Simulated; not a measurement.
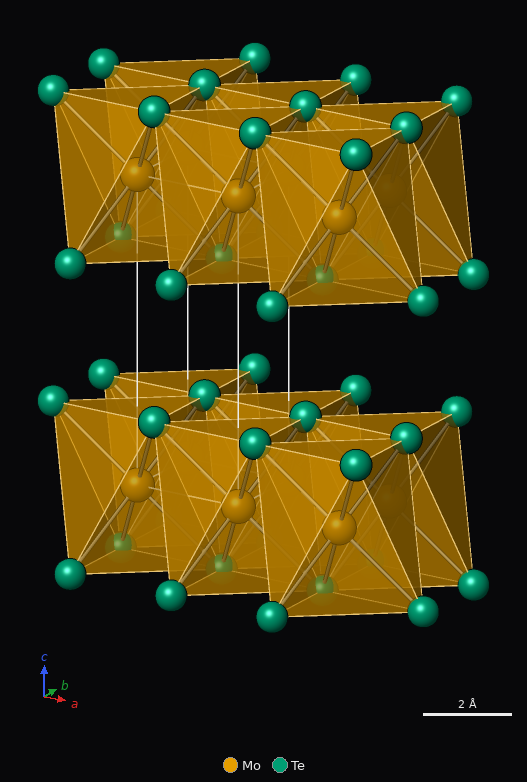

**Figure 1.** The structure (polyhedral view of the cell of the calculation, repeated 2 × 1 × 1, seen slightly off an axis; polyhedra are completed across the faces of the cell). An atom can appear more than once, as a periodic image.

Single-point calculation of MoTe$_{2}$

System: MoTe$_{2}$ (P-3m1, 3 atoms in the cell).
Method: DFT, PBEsol, plane waves, PAW, no spin polarisation.

The structure was built on a prototype by a generator. The geometry comes from this level: r2scan-rvv10. It belongs to a series of runs on one base structure; here: basis.ecutwfc = 350.

## Input file
```yaml
crystal:
  lattice:
    - [3.5194545161, 0.0, 0.0]
    - [-1.759727258, 3.0479370184, 0.0]
    - [0.0, 0.0, 7.2144528824]
  atoms:
    - { symbol: Mo, position: [0.0, 0.0, 0.0] }
    - { symbol: Te, position: [0.3333333333, 0.6666666667, 0.253415608] }
    - { symbol: Te, position: [0.6666666667, 0.3333333333, 0.746584392] }
kpoints:
  mp_grid: { grid: [6, 6, 4] }
hamiltonian:
  xc: pbesol
scf:
  occupations: { method: fermi_dirac, width: 0.02 }
  n_extra_bands: 4
output:
  forces: true
  stress: true
  eigenvalues: true
basis:
  ecutwfc: 350
```

Hardware: 4 threads of Arm Neoverse V1, 112 GiB of memory available, shared host.

Launch command:
```bash
dft run input.yaml --threads 4 --pin off --max-ram 3686MiB --backend cpu --events-out ev --progress --plain --runs-dir out
```

## The program's output
```
Warning: basis.ecutwfc = 350 eV is below the records' recommended 420 eV, and the density's cutoff is lower with it unless basis.ecutrho_ratio is high enough to keep the records' density cutoff: compare with a run at a higher cutoff
scf.n_extra_bands = 4 over 23 filled bands (N_el = 46.0): the run solves 27 bands
Engine: dft, aarch64-unknown-linux-gnu
Pseudopotentials: kind: paw
Pseudopotential: Mo, paw, valence charge 14, recommended cutoff 420 eV (normal), Mo.paw
Pseudopotential: Te, paw, valence charge 16, recommended cutoff 420 eV (normal), Te.paw
Functional definition: PBEsol
  exchange = pbesol_x
  correlation = pbesol_c
Crystal: 3 atoms, lattice volume = 77.390 Å³
Basis set: ecut = 350 eV, 1151 PW (Γ), exchange–correlation on 48×48×90 points (8 copies of the dense FFT grid, shifted against one another)
Bands: 27, of which v1, the nominal top of the filled ones, is band 23 counted from 1 (22 counted from 0)
Symmetry: 12 space group operations
Space group: P-3m1 (ITA 164), of the structure as read, at distance tolerance 4.3e-5 Å
k-points: 24 of 144
Non-local potential: Mo, projectors of the file, l = 0: 3, l = 1: 2, l = 2: 2, l = 3: 1
Non-local potential: Te, projectors of the file, l = 0: 2, l = 1: 2, l = 2: 2, l = 3: 2
PAW form: soft (Blöchl's): semilocal exchange-correlation on the pseudo side does not see the compensation charge
PAW frozen core: Mo, regenerated for the run's functional, and the local potential with it (the file was generated under x = pbe(κ = 0.804, μ = 0.2195149727645171), c = pbe(β = 0.06672455060314922))
PAW frozen core: Te, regenerated for the run's functional, and the local potential with it (the file was generated under x = pbe(κ = 0.804, μ = 0.2195149727645171), c = pbe(β = 0.06672455060314922))
PAW one-centre angular grid: Mo, 590 points (default); XC on 64 Gauss nodes
PAW one-centre angular grid: Te, 590 points (default); XC on 64 Gauss nodes
Initial density: superposition of atomic densities (neutral atoms: chi_scale 0, normalization atom), corrected by the library's trained network
Initial wavefunctions: pseudopotential atomic-orbital guess
Functional: x = pbesol(κ = 0.804, μ = 0.12345679012345678), c = pbesol(β = 0.046)
SCF iter   1: F=—  HF=-18700.807033 eV  |F-HF|=—  |Δ(HF+E_count)|=         —  Δρ=4.37e-3  dr2=1.39e-2  ethr=1.77e-3  ⟨swp⟩=6.5  Hψ=2808  notcnv=0
preconditioner: auto → LDOS  [insulator: Δε(μ)=0.190 eV  Ē_g=6.638 eV  σ=0.020 eV  W_gap=0.58  n_scr=22 (ndim 8)  ℏωp=17.9 eV  f_vac=0.028  D(μ)=1.94/eV (n_scr^D=10)  ε∞_Penn≈8.3  β→1.0]
SCF iter   2: F=—  HF=-18700.805600 eV  |F-HF|=—  |Δ(HF+E_count)|=   1.43e-3  Δρ=2.07e-3  dr2=3.52e-3  ethr=3.02e-5  ⟨swp⟩=2.8  Hψ=1507  notcnv=0
SCF iter   3: F=—  HF=-18700.804328 eV  |F-HF|=—  |Δ(HF+E_count)|=   1.27e-3  Δρ=5.41e-4  dr2=2.57e-4  ethr=7.65e-6  ⟨swp⟩=2.0  Hψ=1296  notcnv=0
SCF iter   4: F=—  HF=-18700.804255 eV  |F-HF|=—  |Δ(HF+E_count)|=   7.33e-5  Δρ=1.01e-4  dr2=9.06e-6  ethr=5.59e-7  ⟨swp⟩=2.0  Hψ=1176  notcnv=0
SCF iter   5: F=—  HF=-18700.804253 eV  |F-HF|=—  |Δ(HF+E_count)|=   1.62e-6  Δρ=3.17e-5  dr2=7.84e-7  ethr=1.97e-8  ⟨swp⟩=2.0  Hψ=1174  notcnv=0
SCF iter   6: F=-18700.804254 eV  HF=-18700.804254 eV  |F-HF|=3.56e-8  |Δ(HF+E_count)|=   3.95e-7  Δρ=7.33e-6  dr2=8.32e-8  ethr=2.17e-10  ⟨swp⟩=6.0  Hψ=2618  notcnv=0
SCF 1 converged in 6 iterations: F = -18700.804254 eV  dr2 = 8.32e-8
  greatest PAW one-centre occupation: 0.999 electrons in one spin orbital (limit 2), on the Mo atom at site 0 (counted from 0), in its partial waves of l = 0
```

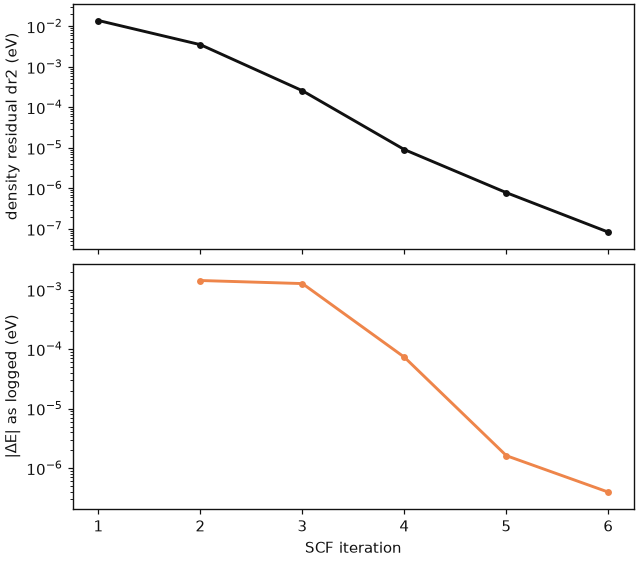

**Figure 2.** Convergence of the self-consistent field: density residual dr2 and size of the energy change against the SCF iteration. The residual falls at every step.

```
SCF converged after 6 iterations
Free energy (F): -18700.804254 eV
Harris-Foulkes:  -18700.804254 eV  (|F-HF|=3.56e-8)
Internal energy: -18700.801453 eV  (E = F + TS)
E sigma→0 (E₀):  -18700.802854 eV
Entropy (-TS):   -0.002800 eV (-0.933 meV/atom)
Fermi energy:    12.425140 eV
--- Per-component energies (eV) ---
  E_band       = -601.204786
  E_kinetic    = 804.064238
  E_local      = -3899.456482  (includes V_loc(G=0)·N_el)
  E_nonlocal   = -469.619798
  E_hartree    = 2153.943606
  E_xc         = -429.424864
  E_vxc        = -437.208704  (∫ρ·V_xc dr)
  E_paw        = -12314.198917  (= ΣΔE_a)
  E_vpaw       = -906.881929  (= ΣTr[D̂ρ^β])
  E_aug_tail   = -0.001050  (compensation charges beyond the density's cutoff)
  E_ewald      = -4547.067116
  E_core_change = 0.958930  (= ΣΔE_core)
  E_smearing   = -0.002800  (= −TS)
  E_closure    = -0.000000  (closes the sum)
  Σ components = -18700.804254   (vs F -18700.804254, Δ=0.00e0)
--- Forces (eV/Å), atoms counted from 1 ---
  atom   1  Mo     0.00000000     0.00000000    -0.00000000
  atom   2  Te    -0.00000000     0.00000000    -0.03404289
  atom   3  Te     0.00000000    -0.00000000     0.03404289
  max |Σ_I F_I| component: 2.31e-18 eV/Å
--- Stress (GPa, compression-positive) ---
       -2.637562       0.000000      -0.000000
        0.000000      -2.637562       0.000000
       -0.000000       0.000000      -0.468261
  P = ⅓ Tr σ = -1.9145 GPa (-19.145 kbar)
--- Band table (eV; the first three rows and the last of 24) ---
  k-point 0: bands = ["-48.9772", "-24.8576", "-24.8576", "-24.8476", "-24.8476", "-24.7876", "-24.7876", "-24.7817", "-24.7817", "-24.7614", "-24.7591", "-23.1103", "-23.0350", "-23.0350", "-1.1329", "-0.0034", "6.1058", "9.7059", "9.7059", "10.6902", "10.9266", "11.4801", "11.4801", "13.6569", "13.6569", "15.7398", "15.7398"]
  k-point 1: bands = ["-48.9772", "-24.8578", "-24.8578", "-24.8477", "-24.8477", "-24.7878", "-24.7878", "-24.7814", "-24.7814", "-24.7610", "-24.7594", "-23.1103", "-23.0351", "-23.0351", "-1.0356", "-0.1626", "6.5163", "9.5657", "9.7121", "9.7121", "11.4787", "11.4787", "11.4864", "13.5895", "13.5895", "15.8514", "15.8514"]
  k-point 2: bands = ["-48.9772", "-24.8578", "-24.8578", "-24.8476", "-24.8476", "-24.7881", "-24.7881", "-24.7812", "-24.7812", "-24.7605", "-24.7601", "-23.1103", "-23.0351", "-23.0351", "-0.8901", "-0.3670", "7.1657", "8.6099", "9.7185", "9.7185", "11.4776", "11.4776", "11.6560", "13.5272", "13.5272", "15.9606", "15.9606"]
  k-point 23: bands = ["-48.9669", "-24.8606", "-24.8372", "-24.8372", "-24.8357", "-24.7987", "-24.7987", "-24.7985", "-24.7842", "-24.7493", "-24.7493", "-23.1270", "-23.1270", "-23.0371", "1.3989", "1.3989", "7.3314", "7.3599", "7.3599", "8.3835", "9.1984", "9.1984", "12.2371", "12.2371", "12.8180", "15.1391", "15.1391"]
```

## Results in brief

| quantity | value |
| --- | --- |
| outcome | converged |
| space group (tolerance 0.01 Å) | P-3m1 (164) |
| electrons treated | 46 |
| free energy | −18700.8043 eV |
| Fermi energy | 12.425 eV |
| band gap | none (metallic) |
| pressure | −1.91 GPa |
| largest force (length of the vector) | 0.034 eV/Å |
| wall time | 0.84 s (CPU time 2.6 s) |
| peak memory | 0.37 GiB |

## Remarks

Settings chosen away from the usual ones: basis.ecutwfc = 350. The program warns: the cutoff is below the recommended one.
